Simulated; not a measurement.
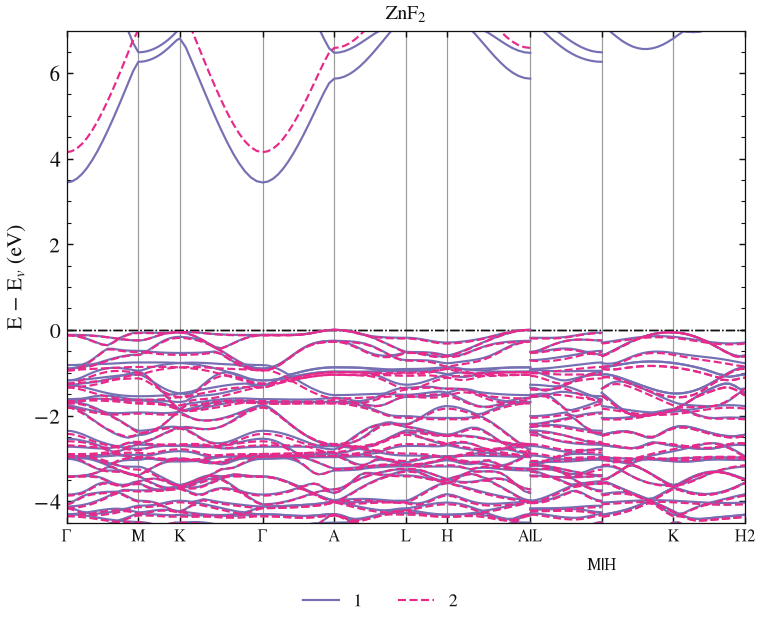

Band structures of ZnF₂, space group P-31m (No. 162), 9 atoms in the cell, by two methods on the same cell. Each is counted from its own valence-band top.

> Which curve is which? The methods: r2SCAN, PBE.

1 is PBE; 2 is r2SCAN. PBE gives a gap of 3.44 eV along the path and r2SCAN gives a gap of 4.15 eV along the path.

Settings. PBE: DFT PBE, scalar-relativistic, plane waves, PAW, no spin polarisation, 6×6×6 k mesh, 420 eV cutoff, Gaussian smearing of 0.02 eV. r2SCAN: DFT r2SCAN, scalar-relativistic, plane waves, PAW, no spin polarisation, 6×6×6 k mesh, 500 eV cutoff.

The structure is an invented one, so it need not be a known or stable phase.

Of two timed runs behind this (inputs of 9 atoms), the shorter took 19 s of wall time and the longer 25 s, on 4 threads of Intel Xeon 6975P-C (Granite Rapids). The hosts were shared, so the times are rough. The program was a development build.
